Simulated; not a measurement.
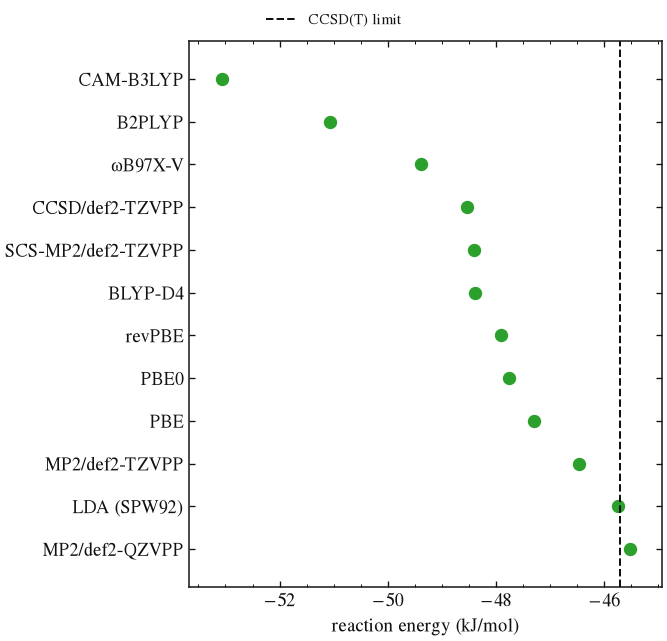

Electronic reaction energy of SiN₃H₇O (N[Si](N)(N)O) + H₂O (O) → SiN₂H₆O₂ (N[Si](N)(O)O) + NH₃ (N) (SMILES in brackets) at several levels (functionals in def2-TZVPP unless a basis is named), isolated molecules at PBE0-D4 triple-zeta geometries, minima by their frequencies, no zero-point or thermal terms. The line is frozen-core CCSD(T) at the basis limit (MP2 extrapolated from triple and quadruple zeta, plus CCSD(T) less MP2 in a smaller set). B2PLYP holds a correlation term that converges slowly with the basis, so part of the distance to the limit is basis error. No dispersion term is added to CAM-B3LYP, B2PLYP, revPBE, PBE0 and PBE. The distance of CCSD/def2-TZVPP, SCS-MP2/def2-TZVPP, MP2/def2-TZVPP and MP2/def2-QZVPP to the limit includes basis error.

> What do zero-point energy and temperature add?

Zero-point change −0.1 kJ/mol; at 298.15 K and 1 bar the CCSD(T) limit plus thermal terms gives an enthalpy of reaction of −45.0 and a free energy of −49.0 kJ/mol (harmonic PBE0-D4 modes, ideal gas).

> Which level comes closest to the line (CCSD(T) limit), and which misses most?

Closest LDA (SPW92) (−45.8 kJ/mol), against −45.7 kJ/mol; farthest CAM-B3LYP (−53.1 kJ/mol).
